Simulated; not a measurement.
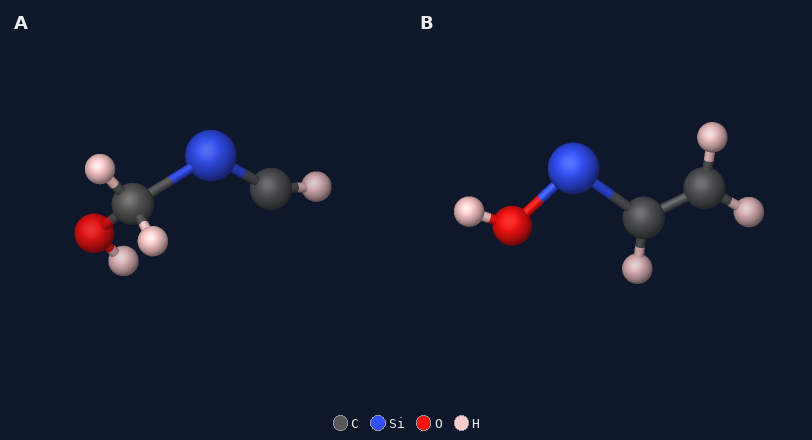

2 stationary structures of one formula. Geometries: PBE0-D4/def2-TZVP. Electronic energies: PBE0-D4/def2-TZVPP, without zero-point energy. No frequency run is at hand to confirm each as a minimum. Each is one conformer, not always the lowest.

Rank them by energy, lowest first.

B is lowest (Cs); A lies 88.0 kcal/mol above it (C1).

Give E(B) − E(A) in kcal/mol at these levels too: RHF-CCSD(T) (frozen core)/def2-TZVPP; r2SCAN-D4/def2-TZVPP; PBE0-D4/def2-TZVPP; B3LYP-D4/def2-TZVPP; PBE-D4/def2-TZVPP; PBE0-D4/def2-TZVP; ωB97M-V/def2-TZVPP.

| level | E(B) − E(A) (kcal/mol) |
| --- | --- |
| RHF-CCSD(T) (frozen core)/def2-TZVPP | −85.1 |
| r2SCAN-D4/def2-TZVPP | −84.6 |
| PBE0-D4/def2-TZVPP | −88.0 |
| B3LYP-D4/def2-TZVPP | −89.5 |
| PBE-D4/def2-TZVPP | −81.2 |
| PBE0-D4/def2-TZVP | −88.1 |
| ωB97M-V/def2-TZVPP | −94.1 |

Cost: 14 timed runs behind this (inputs of 8 atoms) needed 1.4 to 50 s of wall time each (median 2.4 s), on 2 threads of Intel Xeon Platinum 8488C. The hosts were shared, and the program was a development build.
